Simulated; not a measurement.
# STM images of Pb(221)

Constant-current images of Pb(221), simulated with PBE-D3(BJ), 18 × 6 k-points in the plane, at a sample bias of −0.4 V and +1.2 V. Heights count from the topmost atom.

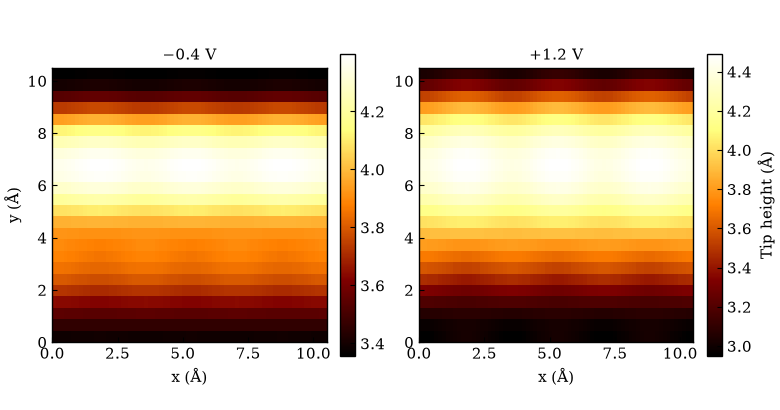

At −0.4 V, where electrons tunnel out of filled states of the sample, the tip stands highest along rows of Pb atoms, the edges of this face's steps, and its height varies by 1.04 Å. At +1.2 V, where electrons tunnel into empty states of the sample, the tip stands highest along rows of Pb atoms, the edges of this face's steps, and its height varies by 1.54 Å. Both polarities show the maximum at the same kind of site. The images rest on the density of states at the tip's centre (Tersoff–Hamann), without a real tip's shape or forces.

Cost of the run (SCF and DOS, PBE-D3(BJ), Pb, 11 atoms, k-mesh 18×6×1, cutoff 420 eV): 1.8 min of wall time on 4 threads of Intel Xeon Platinum 8488C (Sapphire Rapids), shared host.
